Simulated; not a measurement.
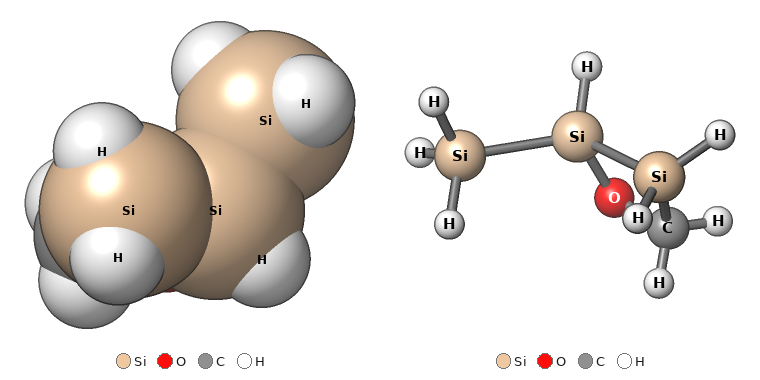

Two views of one molecule.

The computed structure is the end point of a PBE0-D4/def2-TZVP optimisation.

Identify the structure.

It has 13 atoms: 1 carbon, 8 hydrogen, 1 oxygen and 3 silicon (CH8OSi3). Its SMILES string is `[SiH3][Si@@H]1OC[SiH2]1`. Independent rings (smallest set): 1 of 4 members. Among its groups: Si–H bond, Si–O bond. This geometry has C1 symmetry. Coordination, clear cases only: 1 Si tetrahedral; 1 O bent; 1 C tetrahedral.

The parts below concern this one geometry. Atoms keep their numbers from picture to picture.

Geometry

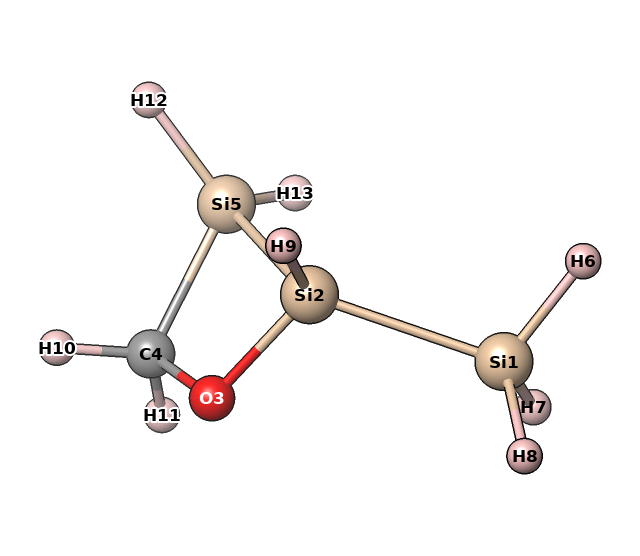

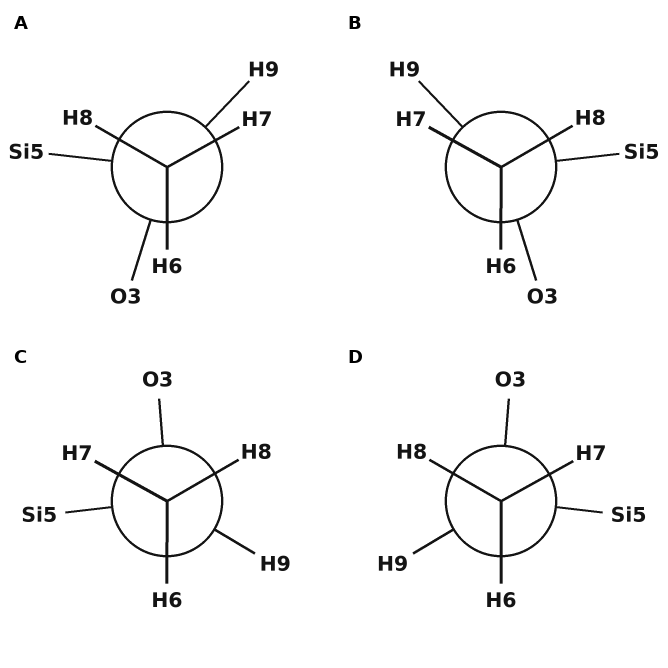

Distant atoms are faded towards the background colour. Bonds that would overlap in a projection are set slightly apart.

**Which Newman projection shows the view along Si1–Si2, with Si1 in front?**

C. The torsion angle H6–Si1–Si2–Si5 is 84°, about perpendicular.

Levels of theory compared

Program: an electronic-structure code.

Tabulate HOMO–LUMO gap (eV), dipole (D), HOMO energy (eV) at these levels: B3LYP-D4/def2-TZVPP; PBE-D4/def2-TZVPP; r2SCAN-D4/def2-TZVPP; ωB97M-V/def2-TZVPP.

```json
{"level": "B3LYP-D4/def2-TZVPP", "HOMO–LUMO gap (eV)": "6.20", "dipole (D)": "1.26", "HOMO energy (eV)": "−7.16"}
{"level": "PBE-D4/def2-TZVPP", "HOMO–LUMO gap (eV)": "4.55", "dipole (D)": "1.10", "HOMO energy (eV)": "−6.22"}
{"level": "r2SCAN-D4/def2-TZVPP", "HOMO–LUMO gap (eV)": "5.05", "dipole (D)": "1.17", "HOMO energy (eV)": "−6.46"}
{"level": "ωB97M-V/def2-TZVPP", "HOMO–LUMO gap (eV)": "10.26", "dipole (D)": "1.29", "HOMO energy (eV)": "−9.34"}
```

Vibrations

Harmonic vibrations computed with RKS PBE0-D4/def2-TZVP at a stationary point of the same level.

**List the wavenumbers.**

33 modes: 52, 94, 101, 155, 343, 404, 432, 457, 479, 512, 558, 643, 685, 739, 771, 810, 829, 877, 931, 938, 940, 1018, 1204, 1261, 1472, 2177, 2208, 2213, 2220, 2223, 2226, 3046, 3096 cm⁻¹.

Charges

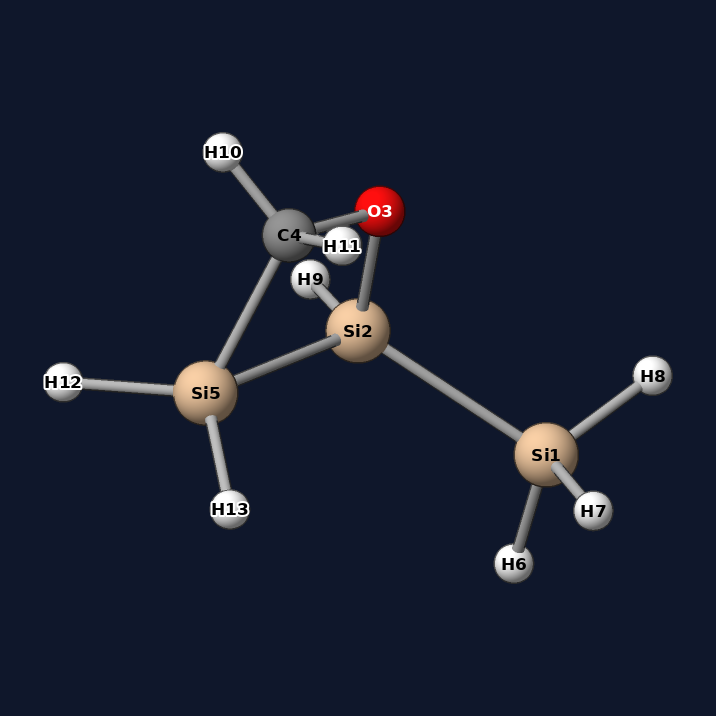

The questions are on Mulliken charges. Method: RKS PBE-D4/def2-TZVPP.

**Which atom carries the highest charge (most positive or least negative)?**

Si2 (0.32 e).

**And the lowest?**

O3 (−0.32 e).

List the Mulliken charges.

| atom | value (e) |
| --- | --- |
| Si1 | 0.08 |
| Si2 | 0.32 |
| O3 | −0.32 |
| C4 | −0.05 |
| Si5 | 0.07 |
| H6 | −0.04 |
| H7 | −0.04 |
| H8 | −0.04 |
| H9 | −0.08 |
| H10 | 0.09 |
| H11 | 0.09 |
| H12 | −0.05 |
| H13 | −0.04 |

Mulliken values depend strongly on the basis set and can even reverse the polarity of a bond.

Wall time of the runs with 13 atoms in the input: PBE-D4/def2-TZVPP single point, 3.7 s; r2SCAN-D4/def2-TZVPP single point, 7 s; B3LYP-D4/def2-TZVPP single point, 8 s; wB97M-V/def2-TZVPP single point, 18 s; PBE0-D4/def2-TZVP relaxation, 49 s; PBE0-D4/def2-TZVP vibrational analysis, 2.5 min. They ran on 4 threads of Arm Neoverse V1 (where recorded). Launch command: `dft run in.yaml --threads 4 --pin off --events-out ev --progress --plain --max-ram 10444MiB`. The times give a sense of scale, and aren't a controlled comparison. Some hosts were shared, so the times are rough. The program was a development build.
